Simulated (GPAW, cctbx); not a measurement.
# How far are the atoms of ZnS from free atoms?

Question: by how much does bonding change the X-ray structure factors of ZnS, how firmly does DFT give the change, and what does a routine refinement make of it?

The structure was built from the wurtzite structure type, with a starting volume within about 10 % of a database entry's, and then relaxed; it need not be the stable form. All numbers below are calculated.

**1. Relax the structure**

The density hangs on the geometry, so cell and atoms are relaxed first, with the symmetry held. The cutoff is set higher than for the density because stress converges slowly with plane waves.

Settings: GPAW 26.7.0, PBE, 570 eV, 4×4×3 k-points (along the axes of the calculation cell), Fermi–Dirac width 0.05 eV, BFGS to 0.03 eV/Å.

```text
cell
1.0
     3.781906362    0.000000000    0.000000000
    -1.890953181    3.275226984    0.000000000
     0.000000000    0.000000000    6.171807447
Zn S
2 2
Direct
0.333333333 0.666666667 0.000000000
0.666666667 0.333333333 0.500000000
0.333333333 0.666666667 0.377000000
0.666666667 0.333333333 0.877000000
```

```console
$ OMP_NUM_THREADS=1 mpirun -n 4 gpaw python run.py > gpaw.log
```

```text
BFGS:    0      -13.732252        0.551957
BFGS:    1      -13.744629        0.488031
BFGS:    2      -13.794029        0.090679
BFGS:    3      -13.794621        0.054284
BFGS:    4      -13.794911        0.031278
BFGS:    5      -13.795114        0.016533
cell  3.8550 3.8550 6.2931  90.00 90.00 120.00
volume 80.994 A^3, largest force 0.009 eV/A, largest stress 0.13 GPa
```

After 5 steps the volume has changed by +5.9 % and the energy by -0.063 eV; the largest stress left is 0.13 GPa. It took 40 s on 4 cores of Arm Neoverse N1 (shared host), peak memory 0.76 GiB.

Relaxed structure: P6_3mc (no. 186), a = 3.8550 Å, b = 3.8550 Å, c = 6.2931 Å, α = 90.00°, β = 90.00°, γ = 120.00°.

```csv
atom,mult.,x,y,z
Zn1,2,1/3,2/3,0.0012
S1,2,1/3,2/3,0.3758
```

**2. The all-electron density**

X-rays see the whole electron density, so the PAW density is rebuilt with its core regions. Subtracting spherical free atoms from the same code cancels the cores and leaves the deformation density Δρ, the part due to bonding.

Settings: PBE, 450 eV, 6×6×3 k-points (along the axes of the calculation cell), Fermi–Dirac width 0.05 eV; primitive cell of 4 atoms.

```console
$ OMP_NUM_THREADS=1 mpirun -n 4 gpaw python run.py > gpaw.log
```

```text
|iter:   1|       0s |  -14.515718 | +0.35 |       |
|iter:   2|       1s |  -14.371144 | -0.82 | -1.18 |
|iter:   3|       2s |  -13.797504 | -1.21 | -1.23 |
...
|iter:   7|       4s |  -13.799759c| -4.44 | -3.47 |
|iter:   8|       4s |  -13.799773c| -5.12 | -3.81 |
|iter:   9|       5s |  -13.799773c| -7.62c| -4.85c|
```

```text
grid (40, 40, 64)  electrons 92.000  moved by bonding 0.865 e
deformation density beyond 0.5 A of the nuclei: max 0.133, min -0.081 e/A^3
atom        x       y       z   Voronoi charge  moment
Zn1    0.3333  0.6667  0.0012      0.287       0.00
Zn2    0.6667  0.3333  0.5012      0.287       0.00
S 3    0.3333  0.6667  0.3758     -0.287       0.00
S 4    0.6667  0.3333  0.8758     -0.287       0.00
mean inner potential of superposed free atoms 13.021 V
total magnetic moment 0.000 muB
```

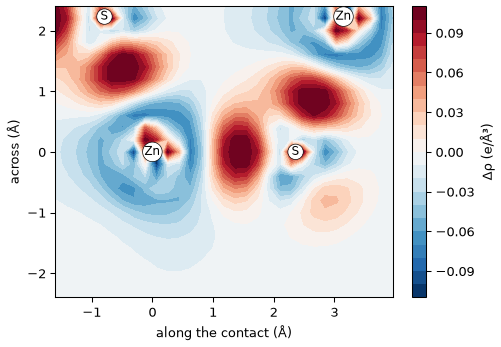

Deformation density in a plane through the shortest contact of the Zn atom at the origin; red gains electrons, blue loses them.

S gains most (-0.29 e) and Zn loses most (+0.29 e), as electronegativity suggests. Such charges fall far short of formal ones, since overlapping free atoms already put density on their neighbours. Along the shortest contact from the Zn atom at the map's origin, Zn–S at 2.36 Å, Δρ is +0.09 e/Å³ at the midpoint and highest, +0.13, 1.46 Å from Zn (points within 0.5 Å of a nucleus left out): a bond charge, the mark of covalency, pulled towards S. Point values carry grid noise of about 0.01 e/Å³. The run needed 9 iterations, 11 s.

**3. From the density to structure factors**

The Fourier components of Δρ, added to those of the free atoms, give the static X-ray structure factors; the Mott–Bethe relation turns them into the Fourier components V of the potential that fast electrons feel.

```text
static structure factors of the conventional cell: F in electrons, V (Mott-Bethe) in volts
   h  k  l      d  |F| table  |F| free   |F| DFT   change   |V| free  |V| DFT  change %
   1  0  0  3.3385    38.714    38.719    38.865    0.146     4.592    4.500     -2.0
   0  0  2  3.1465    57.046    57.027    57.078    0.052     6.273    6.189     -1.3
   1  0  1  2.9492    32.820    32.763    32.582   -0.181     2.871    2.874      0.1
   1  0  2  2.2898    25.861    25.779    25.755   -0.023     2.487    2.490      0.1
   1  1  0  1.9275    63.786    63.553    63.424   -0.129     5.981    6.008      0.5
   1  0  3  1.7762    49.843    49.630    49.490   -0.139     4.416    4.442      0.6
   2  0  0  1.6693    29.791    29.666    29.419   -0.248     2.576    2.615      1.5
   1  1  2  1.6436    44.840    44.599    44.452   -0.147     3.616    3.642      0.7
   2  0  1  1.6135    26.770    26.550    26.677    0.127     1.763    1.747     -1.0
   0  0  4  1.5733    22.670    22.386    22.542    0.156     0.787    0.767     -2.5
   2  0  2  1.4746    21.141    21.036    20.900   -0.136     1.607    1.626      1.2
   1  0  4  1.4232    10.623    10.510    10.574    0.064     0.400    0.393     -1.8
   2  0  3  1.3062    42.134    41.987    42.040    0.053     3.122    3.118     -0.1
   2  1  0  1.2618    25.422    25.341    25.417    0.076     1.862    1.855     -0.4
```

The largest X-ray change is -0.25 e on 200, 0.8 % of |F|. For electrons V goes as (Z − F)/g², so a change of F counts against Z − F, which is small at low angle and wherever the atoms' terms cancel: |V| of 004 moves by -2.5 % (0.79 to 0.77 V) against +0.7 % in |F|. The last three rows still change by up to 0.08 e; the table stops while the angles are still low. The tabulated Hartree–Fock atoms differ from the free DFT atoms by up to 0.28 e, so the choice of reference atom matters too.

**4. The functional ladder**

The same geometry is run with other functionals, to see whether the bonding signal is larger than the spread between approximations. Free atoms are LDA for LDA and PBE otherwise. Any other changed setting is in the row's label.

```csv
run,ΔF 200 (e),ΔF 101 (e),ΔF 004 (e),q(S) (e),moved (e),time
PBE,-0.248,-0.181,+0.156,-0.287,0.865,11 s
LDA,-0.255,-0.178,+0.134,-0.263,0.812,11 s
revPBE,-0.246,-0.182,+0.176,-0.300,0.903,12 s
```

At the base's settings ΔF(200) spans -0.255 to -0.246 e, a spread of 4 % of the PBE value; over the three listed reflections the spread is at most 27 %, so the sign holds and the size hangs on the functional. Times are from shared hosts.

**5. Refining ordinary atoms against data with bonding**

Routine crystallography fits spherical atoms. To see the bias, intensities are simulated from tabulated atoms plus the DFT change ΔF, so that bonding alone can misfit (3486 reflections of the full sphere, merged to the counts below, to 0.45 Å, 0.5 % proportional noise plus counting noise, assumed isotropic U as listed, Δρ smeared by the mean U) and refined with cctbx over different ranges.

```
                    range  data      R1  GooF  U Zn1 (true 0.0084)  U S1 (true 0.0103)  largest shift (Å)  Δρ max, min (e/Å³)
                 all data   396  0.0040  1.07               0.0084              0.0103             0.0001         0.10, -0.10
 low resolution, d > 0.84    71  0.0036  1.60               0.0083              0.0103             0.0006         0.08, -0.06
     high order, d < 0.75   299  0.0044  0.91               0.0084              0.0103             0.0001         0.07, -0.06
occupancies free, d > 0.7   118  0.0033  1.37               0.0084              0.0101             0.0002         0.10, -0.07
```

With all data GooF is 1.07, diluted by the many high-angle data; the misfit shows at low resolution; the top residual peak, near noise level, lies 0.75 Å from S and 1.60 Å from Zn. No U is off by more than 3 s.u. at low resolution. With Zn1 held at 1 and the scale free, the other occupancies refine to S1 0.994(0.003), within three s.u. of full.

**6. Answer**

Bonding moves 0.86 e in the primitive cell of ZnS and changes the structure factors of the conventional cell in the table above by at most 0.25 e (200, 0.8 %). The shortest bond, Zn–S, has Δρ = +0.09 e/Å³ at its midpoint, a covalent bond charge. At the base's settings ΔF(200) spans -0.255 to -0.246 e, a spread of 4 % of the PBE value; over the three listed reflections the spread is at most 27 %, so the sign holds and the size hangs on the functional. With all data GooF is 1.07, diluted by the many high-angle data. Limits: static density, frozen cores, no spin–orbit coupling.

[Outputs are excerpts: Python notices, other lines and further rows are left out; steps that failed or that the build refused (PBEsol, TPSS) are not shown.]

[Logs are printed without paths, hosts, clocks, repeated set-up lines and the standing remarks that a program may print on its own settings, such as how far it seeks lower states.]
